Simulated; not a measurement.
# Calculations on C₃H₈N₂Si

**1. Relaxation**

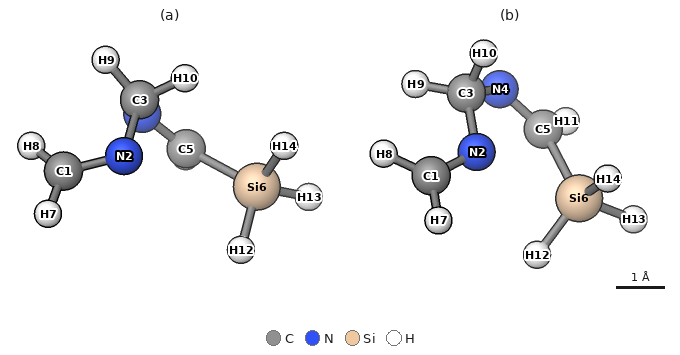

The structure of C$_{3}$H$_{8}$N$_{2}$Si before (left) and after (right) a relaxation, at one scale.

Style: ball-and-stick. Shown at a tilt.

The run was meant to prepare an end point of a later path (torsion) calculation, from a guessed geometry; whether the relaxed structure still is that end point isn't judged here.

These are results of RKS B3LYP-D4/cc-pVDZ, not measurements. (no spin polarisation; force threshold 0.015 eV/Å; at most 40 steps)

Summarise the run.

Answer. The energy falls by 0.745 eV in 20 accepted moves (22 points after the start). Largest force component: 5.1 eV/Å at the start, 0.0074 eV/Å at the end. The line search rejected the trial steps at points 3, 21 of the run, counted from 0. The largest moves after the best rigid fit, 1.13 Å, are those of H9 and H11. Largest moves by element: H 1.13 Å, N 0.71 Å, C 0.65 Å, Si 0.47 Å. Near-neighbour distances that change, for instance: N2–Si6 3.411 → 2.687 Å, C3–N4 1.352 → 1.448 Å, C1–N2 1.315 → 1.266 Å, C1–H8 1.062 → 1.107 Å. Bond angles that change, for instance: H9–C3–H10 100.0° → 106.7°, C5–Si6–H13 109.0° → 102.5°, N4–C3–H10 112.8° → 106.9°. Among other motions, groups turn about N2–C3 by about 65°, C3–N4 by about 55°. Cost: 78 s on 2 threads of Intel(R) Xeon(R) 6975P-C (Granite Rapids), on a shared host, peak memory 0.34 GiB.

**2. Relaxation**

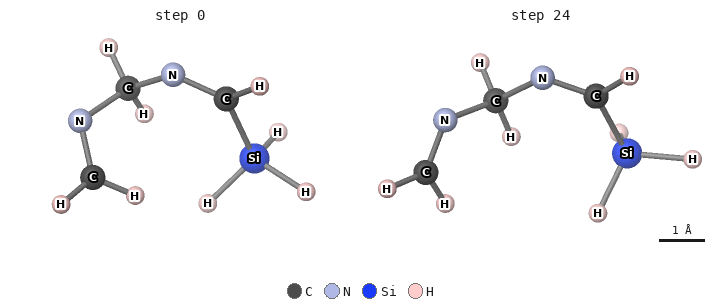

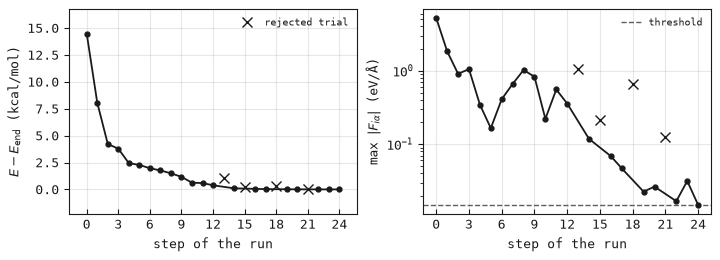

First and last geometry of a relaxation of C$_{3}$H$_{8}$N$_{2}$Si, with the history of the run. The picture is a ball-and-stick view, seen at a tilt.

The run was meant to prepare an end point of a later path (torsion) calculation, from a guessed geometry; whether the relaxed structure still is that end point isn't judged here.

Theory: RKS B3LYP-D4/cc-pVDZ.

Input
```yaml
crystal:
  periodic: [false, false, false]
  atoms:
    - { symbol: C, position_ang: [1.0627, -2.1474, -0.6227] }
    - { symbol: "N", position_ang: [1.1789, -0.9239, -0.1563] }
    - { symbol: C, position_ang: [0.3649, -0.6807, 1.0379] }
    - { symbol: "N", position_ang: [-0.9333, -0.4957, 0.71] }
    - { symbol: C, position_ang: [-1.89421, -1.33621, 0.9848] }
    - { symbol: Si, position_ang: [-1.75657, -3.00309, 1.85437] }
    - { symbol: H, position_ang: [1.5814, -2.4022, -1.5414] }
    - { symbol: H, position_ang: [0.3809, -2.8394, -0.1948] }
    - { symbol: H, position_ang: [0.4969, -1.5039, 1.7958] }
    - { symbol: H, position_ang: [0.7979, 0.1865, 1.6143] }
    - { symbol: H, position_ang: [-2.9235, -1.11972, 0.64014] }
    - { symbol: H, position_ang: [-1.8378, -2.8587, 3.32524] }
    - { symbol: H, position_ang: [-2.93292, -3.88269, 1.43134] }
    - { symbol: H, position_ang: [-0.51857, -3.72632, 1.48193] }
basis:
  gaussian: { orbitals: cc-pVDZ }
hamiltonian:
  xc: b3lyp
  dispersion: d4
relax:
  f_tol: 0.015
  max_steps: 40
output:
  orbitals: {}
```

Command:
```bash
dft run input.yaml --threads 2 --pin off --max-ram 3072MiB --backend cpu --events-out ev --progress --plain --runs-dir out
```

Did the run converge, and what did it change?

It converged. H8 moves most after the best rigid fit: 1.29 Å. Largest moves by element: H 1.29 Å, C 0.63 Å, N 0.31 Å, Si 0.31 Å. Among the contacts that change: C3–N4 1.352 → 1.453 Å, C1–H8 1.062 → 1.109 Å, C1–N2 1.315 → 1.268 Å, C5–Si6 1.885 → 1.929 Å. Among the angles between lasting bonds that change: H9–C3–H10 100.0° → 107.8°, N4–C3–H10 112.8° → 106.6°, C3–N4–C5 124.6° → 118.6°. Among other motions, groups turn about N2–C3 by about 45°, C5–Si6 by about 20°. The energy falls by 14.5 kcal/mol in 20 accepted moves (24 points after the start). The largest force component goes from 5.2 to 0.015 eV/Å. The line search rejected the trial steps at points 13, 15, 18, 21 of the run, counted from 0.

**3. Path**

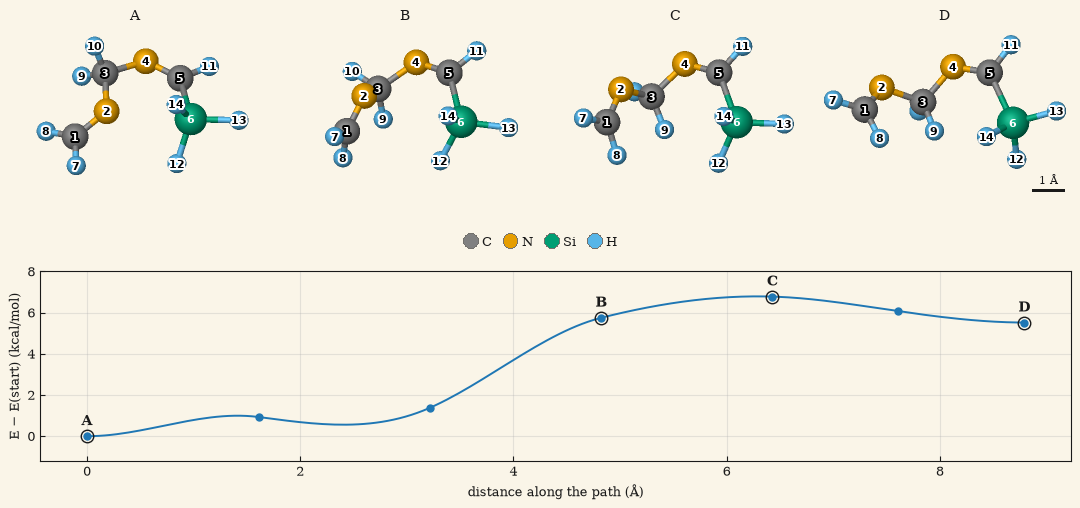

NEB run on C₃H₈N₂Si. Images are numbered from 0 (start) to 6 (end). Frames A to D are images 0, 3, 4, 6. A ball-and-stick model, seen at a tilt.

These are results of an electronic-structure code, RKS B3LYP-D4/cc-pVDZ, not measurements. Set-up: 5 movable images; climbing image; force threshold 0.05 eV/Å; iteration limit 60; starting path through a guess of the saddle point.

What happens along the path, and what is the barrier?

The motion is a rotation about the C3–N4 bond by about 145°. No bond forms or breaks between the ends. Bond angles that change up to the highest image, for instance: N2–C3–N4 114.3° → 109.2°, C5–Si6–H14 113.7° → 108.5°. The highest point, image 4, lies 6.8 kcal/mol above the start and 1.3 kcal/mol above the end; the end is at +5.5 kcal/mol relative to the start. The band converged in 34 iterations. The largest component of the band force went from 20 to 0.049 eV/Å. The climbing image converged on the top of the path. Its vibrational analysis gives 2 imaginary modes over 30i cm⁻¹, so it isn't confirmed as a transition state.

The run took 8.5 min on 2 threads of Intel(R) Xeon(R) 6975P-C (Granite Rapids), with other jobs on the host, peak memory 0.35 GiB.
